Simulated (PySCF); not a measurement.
C4H4F2O: core-level calculation

C4H4F2O, computed with delta-SCF UKS PBE, pcX-2 on the ionised atom, pcseg-1 elsewhere, spin-free X2C (PySCF 2.14.0).

Figures and captions count atoms from 1; the log counts them from 0 in places.

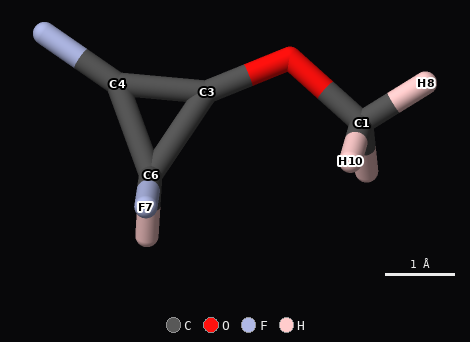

**Figure 1.** The structure as given in the input (stick view, seen at a tilt; atoms are numbered from 1 in the order of the input).

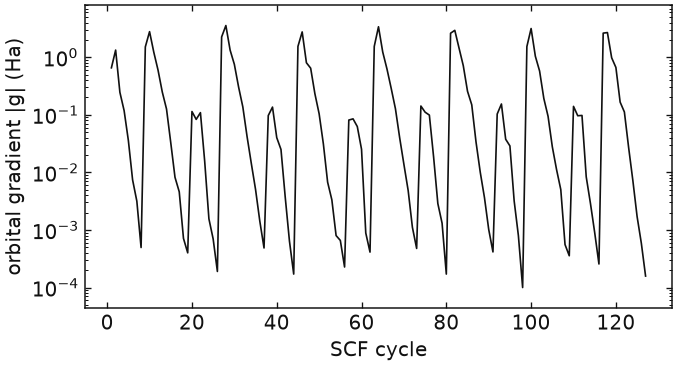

**Figure 2.** Convergence of the self-consistent field: orbital gradient |g| against the SCF cycle. All cycles printed in the log are drawn one after another.

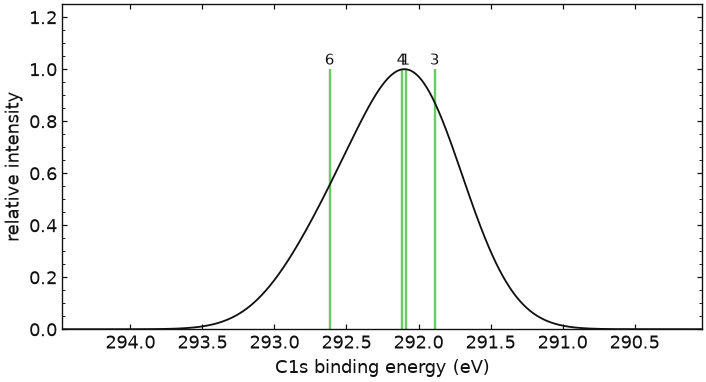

**Figure 3.** C1s binding energies by ΔSCF of the atoms computed, labelled by atom number, with a Gaussian envelope of 0.8 eV full width. They run from 291.89 eV (atom 3) to 292.62 eV (atom 6).

The input that produced these results follows, with the program's output.

The input:
```
{"job": {"kind": "xps", "xc": "PBE"}, "charge": 0, "multiplicity": 1}
C      1.726329    -0.518084    -0.349945
O      1.100096     0.721744    -0.065791
C     -0.211383     0.676471     0.015552
C     -1.374220     1.237807     0.197316
F     -2.092308     2.309444     0.412073
C     -1.410183    -0.200992    -0.018521
F     -1.635165    -1.064061     1.037156
H      2.803757    -0.364522    -0.216911
H      1.529579    -0.831589    -1.387517
H      1.375430    -1.300619     0.341149
H     -1.789609    -0.690135    -0.931729
```

The first line tells a small driver script what to run in PySCF; the rest is the geometry in Å.

Run as:
```bash
OMP_NUM_THREADS=1 python <driver script> task.json out
```

Output:
```
ground state, core basis on atom 0 (C), 149 functions
  cycle   1  E = -429.29696167  |g| = 6.54e-01
  cycle   2  E = -429.05527134  |g| = 1.33e+00
  cycle   3  E = -429.36028515  |g| = 2.46e-01
  cycle   4  E = -429.37160702  |g| = 1.18e-01
  cycle   5  E = -429.37442876  |g| = 3.58e-02
  cycle   6  E = -429.37472491  |g| = 7.40e-03
  cycle   7  E = -429.37473674  |g| = 3.16e-03
  cycle   8  E = -429.37473877  |g| = 4.95e-04
  E(ground) = -429.37510611 Eh
hole in C 1s of atom 0
  cycle   1  E = -418.09644803  |g| = 1.51e+00
  cycle   2  E = -414.93342593  |g| = 2.78e+00
[... 9 cycles left out ...]
  E(ion) = -418.64098882 Eh   <S^2> = 0.7627   hole on atom = 1.000   binding energy = 292.090 eV
ground state, core basis on atom 1 (O), 149 functions
[... 7 cycles left out ...]
  E(ground) = -429.40319470 Eh
hole in O 1s of atom 1
[... 11 cycles left out ...]
  E(ion) = -409.59496933 Eh   <S^2> = 0.7571   hole on atom = 1.000   binding energy = 539.009 eV
ground state, core basis on atom 2 (C), 149 functions
[... 7 cycles left out ...]
  E(ground) = -429.38117883 Eh
hole in C 1s of atom 2
[... 12 cycles left out ...]
  E(ion) = -418.65453829 Eh   <S^2> = 0.7688   hole on atom = 1.000   binding energy = 291.887 eV
ground state, core basis on atom 3 (C), 149 functions
[... 6 cycles left out ...]
  E(ground) = -429.38246906 Eh
hole in C 1s of atom 3
[... 11 cycles left out ...]
  E(ion) = -418.64735278 Eh   <S^2> = 0.7677   hole on atom = 1.000   binding energy = 292.117 eV
ground state, core basis on atom 4 (F), 149 functions
[... 7 cycles left out ...]
  E(ground) = -429.42524806 Eh
hole in F 1s of atom 4
[... 11 cycles left out ...]
  E(ion) = -403.97666691 Eh   <S^2> = 0.7551   hole on atom = 1.000   binding energy = 692.491 eV
ground state, core basis on atom 5 (C), 149 functions
[... 7 cycles left out ...]
  E(ground) = -429.38055258 Eh
hole in C 1s of atom 5
[... 11 cycles left out ...]
  E(ion) = -418.62712509 Eh   <S^2> = 0.7632   hole on atom = 1.000   binding energy = 292.616 eV
ground state, core basis on atom 6 (F), 149 functions
[... 7 cycles left out ...]
  E(ground) = -429.42570779 Eh
hole in F 1s of atom 6
[... 1 cycle left out ...]
  cycle   2  E = -402.14096489  |g| = 2.68e+00
  cycle   3  E = -403.58043791  |g| = 9.77e-01
  cycle   4  E = -403.85669467  |g| = 6.64e-01
  cycle   5  E = -404.02763840  |g| = 1.66e-01
  cycle   6  E = -404.03334376  |g| = 1.12e-01
  cycle   7  E = -404.03842370  |g| = 2.71e-02
  cycle   8  E = -404.03874757  |g| = 7.21e-03
  cycle   9  E = -404.03876933  |g| = 1.71e-03
  cycle  10  E = -404.03877139  |g| = 5.88e-04
  cycle  11  E = -404.03877073  |g| = 1.58e-04
  E(ion) = -404.03923865 Eh   <S^2> = 0.7550   hole on atom = 1.000   binding energy = 690.801 eV
```

Summary:

```tsv
quantity	value
outcome	converged
hardware	1 CPU thread, shared host
wall time	26 s
peak memory	0.55 GiB
```

Hardware: one thread of Arm Neoverse V1. The machine was shared with other jobs.
